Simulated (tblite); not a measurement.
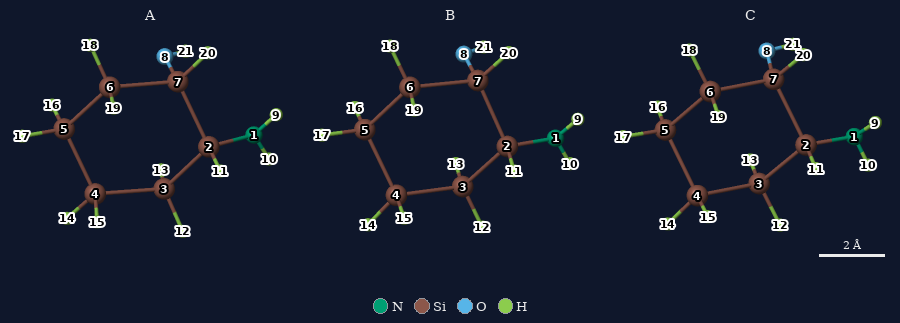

3 geometries from one relaxation of Si₆NH₁₃O, in shuffled order. Style: ball-and-stick. Shown at a tilt.

These are results of tblite, GFN2-xTB geometry optimisation, gas phase, not measurements. 

Order the frames from highest to lowest energy.

Answer. C, B, A. They are steps 0, 37, 97, at +10.6 kcal/mol, +0.35 kcal/mol relative to the last. The largest moves after the best rigid fit, 0.46 Å, are those of H13 and H15. Largest moves by element: H 0.46 Å, O 0.28 Å, Si 0.26 Å, N 0.09 Å. Near-neighbour distances that change, for instance: Si3–Si4 2.279 → 2.325 Å, Si5–Si6 2.286 → 2.328 Å, N1–Si2 1.698 → 1.737 Å, O8–H21 0.983 → 0.953 Å. Among the angles between lasting bonds that change: Si6–Si7–O8 112.5° → 98.3°, Si2–N1–H9 110.6° → 119.1°, Si3–Si4–Si5 107.8° → 115.3°. After 97 geometry steps the energy has fallen by 10.6 kcal/mol. The run took 1.3 s on 1 thread of Arm Neoverse V2, with other jobs on the host.
